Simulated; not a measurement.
CH8OSi2: several calculations on one system

**1. Relaxation**

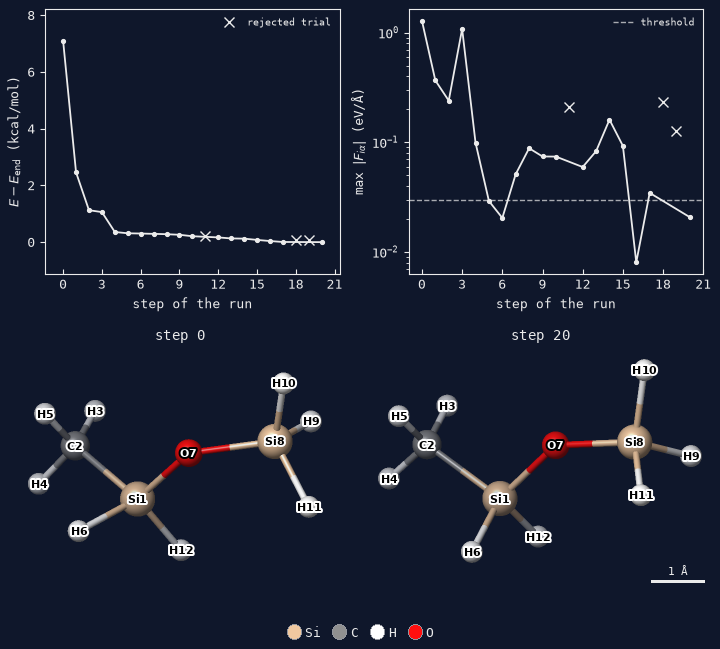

First and last geometry of a relaxation of CH$_{8}$OSi$_{2}$, with the history of the run. A ball-and-stick model, seen at a tilt.

The run was meant to prepare an end point of a later path (reaction) calculation, from a guessed geometry; whether the relaxed structure still is that end point isn't judged here.

These are results of RKS PBE/def2-SVP, not measurements. Set-up: no spin polarisation; force threshold 0.03 eV/Å; at most 50 steps.

Question: Did the run converge, and what did it change?

Answer: It converged. H11 moves most after the best rigid fit: 0.84 Å. Largest moves by element: H 0.84 Å, O 0.47 Å, Si 0.19 Å, C 0.19 Å. Among the contacts that change: Si1–H6 1.463 → 1.508 Å, Si1–C2 1.858 → 1.875 Å, O7–Si8 1.681 → 1.671 Å, Si1–H12 1.503 → 1.509 Å. Among the angles between lasting bonds that change: C2–Si1–H6 89.5° → 110.5°, Si1–C2–H3 119.7° → 110.9°, C2–Si1–O7 114.9° → 108.6°. Among other motions, groups turn about Si1–O7 by about 60°. The energy falls by 7.09 kcal/mol in 17 accepted moves (20 points after the start). Largest force component: 1.3 eV/Å at the start, 0.021 eV/Å at the end. The line search rejected the trial steps at points 11, 18, 19 of the run, counted from 0. The forces were under the threshold at step 5 (counted from 0), but the run went on from there. The run took 39 s on 2 threads of Arm Neoverse V1 (shared host), peak memory 0.14 GiB.

```json
{"step": "0", "E − E(0), kcal/mol": "0.00", "largest force component, eV/Å": "1.2818", "note": ""}
{"step": "1", "E − E(0), kcal/mol": "-4.63", "largest force component, eV/Å": "0.3662", "note": ""}
{"step": "2", "E − E(0), kcal/mol": "-5.97", "largest force component, eV/Å": "0.2396", "note": ""}
{"step": "3", "E − E(0), kcal/mol": "-6.03", "largest force component, eV/Å": "1.0817", "note": ""}
{"step": "4", "E − E(0), kcal/mol": "-6.74", "largest force component, eV/Å": "0.0991", "note": ""}
{"step": "5", "E − E(0), kcal/mol": "-6.78", "largest force component, eV/Å": "0.0291", "note": ""}
{"step": "6", "E − E(0), kcal/mol": "-6.79", "largest force component, eV/Å": "0.0204", "note": ""}
{"step": "7", "E − E(0), kcal/mol": "-6.80", "largest force component, eV/Å": "0.0512", "note": ""}
{"step": "8", "E − E(0), kcal/mol": "-6.81", "largest force component, eV/Å": "0.0882", "note": ""}
{"step": "9", "E − E(0), kcal/mol": "-6.83", "largest force component, eV/Å": "0.0742", "note": ""}
{"step": "10", "E − E(0), kcal/mol": "-6.88", "largest force component, eV/Å": "0.0740", "note": ""}
{"step": "11", "E − E(0), kcal/mol": "-6.87", "largest force component, eV/Å": "0.2082", "note": "rejected"}
{"step": "12", "E − E(0), kcal/mol": "-6.93", "largest force component, eV/Å": "0.0595", "note": ""}
{"step": "13", "E − E(0), kcal/mol": "-6.96", "largest force component, eV/Å": "0.0829", "note": ""}
{"step": "14", "E − E(0), kcal/mol": "-6.97", "largest force component, eV/Å": "0.1606", "note": ""}
{"step": "15", "E − E(0), kcal/mol": "-7.01", "largest force component, eV/Å": "0.0929", "note": ""}
{"step": "16", "E − E(0), kcal/mol": "-7.05", "largest force component, eV/Å": "0.0080", "note": ""}
{"step": "17", "E − E(0), kcal/mol": "-7.09", "largest force component, eV/Å": "0.0345", "note": ""}
{"step": "18", "E − E(0), kcal/mol": "-7.02", "largest force component, eV/Å": "0.2318", "note": "rejected"}
{"step": "19", "E − E(0), kcal/mol": "-7.02", "largest force component, eV/Å": "0.1255", "note": "rejected"}
{"step": "20", "E − E(0), kcal/mol": "-7.09", "largest force component, eV/Å": "0.0207", "note": ""}
```

**2. Relaxation**

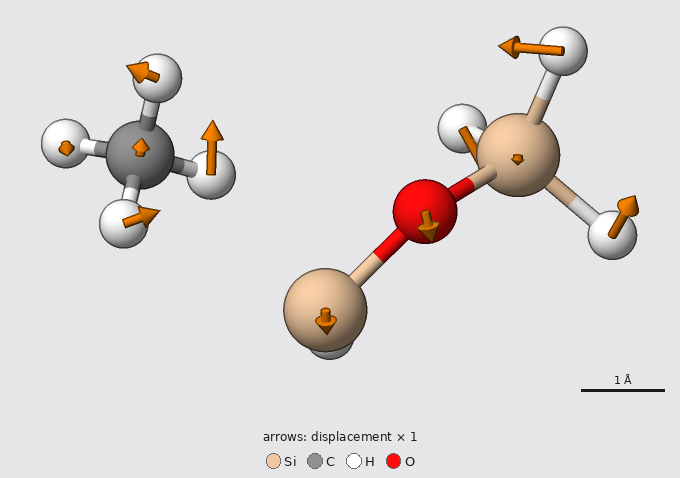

A relaxation of CH₈OSi₂. The starting structure is drawn; orange arrows show the displacements, at their true length. The two geometries are superimposed by the best rigid fit.

Style: ball-and-stick. Shown face on.

The run was meant to prepare an end point of a later path (reaction) calculation, from a guessed geometry; whether the relaxed structure still is that end point isn't judged here.

Level of theory: RKS PBE/def2-SVP. Set-up: no spin polarisation; force threshold 0.03 eV/Å; at most 50 steps.

Q: What happened in the run?

A: Over 18 accepted moves (20 points after the start) the energy falls by 0.050 eV. Largest force component: 0.18 eV/Å at the start, 0.027 eV/Å at the end. The line search rejected the trial steps at points 3, 10 of the run, counted from 0. An H atom moves most after the best rigid fit: 0.86 Å. By element the largest moves are H 0.86 Å, O 0.43 Å, Si 0.36 Å, C 0.24 Å. Near-neighbour distances that change, for instance: H–Si 1.510 → 1.502 Å, O–Si 1.696 → 1.690 Å. Among the angles between lasting bonds that change: Si–O–Si 136.2° → 141.3°. Among other motions, groups turn about O–Si by about 50°.

Limits of the set-up: the start holds two separate molecules, 2.4 Å apart at their closest, whose relative position is a soft coordinate and is computed without a dispersion correction.

**3. Path**

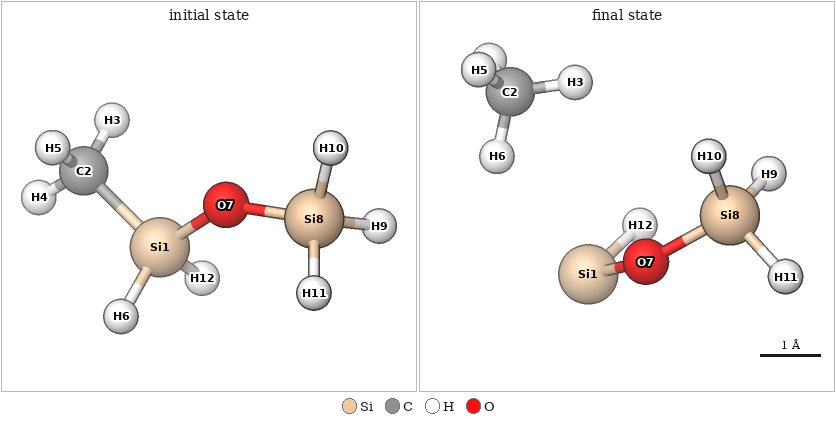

The two relaxed end points of a path for CH$_{8}$OSi$_{2}$. The picture is a ball-and-stick view, seen at a tilt.

All numbers below come from RKS PBE/def2-SVP.

Set-up: 5 movable images; climbing image; force threshold 0.05 eV/Å; iteration limit 60.

Start:
```xyz
12

Si    0.1573   -0.1756    0.1570
C     0.9927    0.1109    1.8112
H     0.2633    0.0284    2.6420
H     1.7898   -0.6437    1.9742
H     1.4553    1.1176    1.8540
H     1.1591   -0.0775   -0.9659
O    -1.0283    0.9961   -0.0560
Si   -2.3282    1.4250   -1.0149
H    -3.4203    0.3894   -0.9255
H    -2.8542    2.7416   -0.5195
H    -1.9139    1.5660   -2.4581
H    -0.4748   -1.5453    0.1141
```

End:
```xyz
12

Si    0.2474   -0.5536   -1.2830
C     1.0978    0.2474    1.8526
H    -0.0043    0.3429    1.8356
H     1.3903   -0.5407    2.5720
H     1.5533    1.2144    2.1376
H     1.4796   -0.0330    0.8443
O    -0.7703    0.7841   -1.4450
Si   -2.2897    1.3497   -0.9692
H    -3.0164    0.2955   -0.1751
H    -2.1024    2.5844   -0.1331
H    -3.0775    1.6996   -2.1993
H    -0.7101   -1.4578   -0.4246
```

What barrier does the band find between them, and by what path?

Answer. The energy climbs by 68.2 kcal/mol to image 4 and then falls by 26.9 kcal/mol, so the end point sits at +41.3 kcal/mol. Breaking: Si1–C2 (1.88 → 2.25 at the top → 3.35 Å), Si1–H6 (1.51 → 1.52 at the top → 2.51 Å). Forming: C2–H6 (2.79 → 1.60 at the top → 1.11 Å). The band is converged. At the top, the vibrational analysis gives one imaginary mode (1143i cm⁻¹), as a transition state must have.

Energies of the converged images:

```csv
image,path (Å),E (kcal/mol)
0,0.00,0.0
1,0.73,0.2
2,1.47,0.5
3,2.21,20.2
4,2.94,68.2
5,5.50,42.0
6,8.06,41.3
```

The geometry at the top of the path:

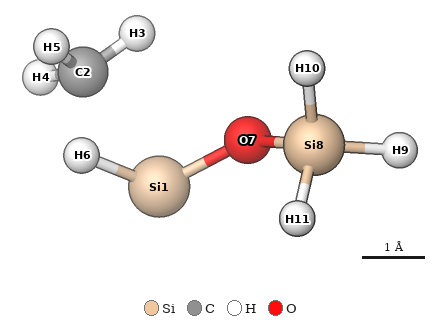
